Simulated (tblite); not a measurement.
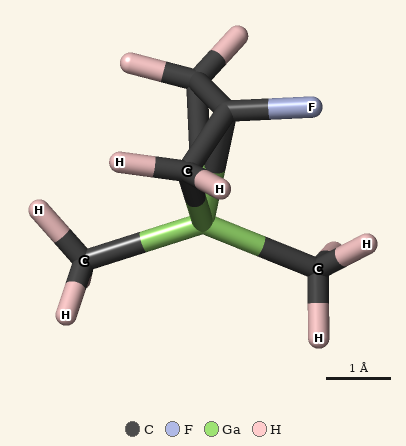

Figure 1. The input geometry (stick view, seen at a tilt). Sticks mark near contacts.

**Relaxed scan, with input and output: C5H10FGa**

The run: relaxed scan of C5H10FGa. Method and program: GFN2-xTB relaxed scan under a harmonic restraint, gas phase (tblite 0.8.0).

### The input
```
{"job": {"xc": "GFN2-xTB", "basis": "xTB", "coordinate": [["d", [4, 3], 1], ["d", [4, 0], -1]], "kind": "drive"}, "charge": 0, "multiplicity": 1}
C      1.486954    -0.742071    -0.779700
C      1.547193     0.590667    -0.343247
F      1.460671     1.516328    -1.330270
C      1.175798     1.057480     0.928277
Ga    -0.535251    -0.101195     0.007639
C     -0.964325    -1.565834     1.353230
C     -1.710593     0.997364    -1.225265
H      1.869861    -1.479457    -0.082150
H      1.786132    -0.917474    -1.805516
H      1.541017     0.477945     1.769410
H      1.247960     2.128558     1.071475
H     -0.136305    -1.701580     2.051223
H     -1.143301    -2.512109     0.838579
H     -1.862462    -1.322004     1.922505
H     -2.466737     0.369184    -1.702535
H     -1.115974     1.481097    -2.001986
H     -2.232240     1.774240    -0.659884
```

The first line tells a small driver script what to run in tblite; the rest is the geometry in Å.

Run as:
```bash
OMP_NUM_THREADS=1 python <driver script> task.json out
```

### Output
```
point  coordinate     E/eV
  0      0.165     -589.25938
  1      0.324     -589.29339
  2      0.480     -589.32930
  3      0.641     -589.38880
  4      0.798     -589.44337
  5      0.968     -589.55368
  6      1.118     -589.63941
  7      1.269     -589.70521
```

### Results in brief

```json
{"quantity": "outcome", "value": "converged"}
{"quantity": "hardware", "value": "1 CPU thread, shared host"}
{"quantity": "wall time", "value": "1.6 s"}
{"quantity": "peak memory", "value": "0.19 GiB"}
```

Hardware: one thread of Arm Neoverse V2. The machine was shared with other jobs.
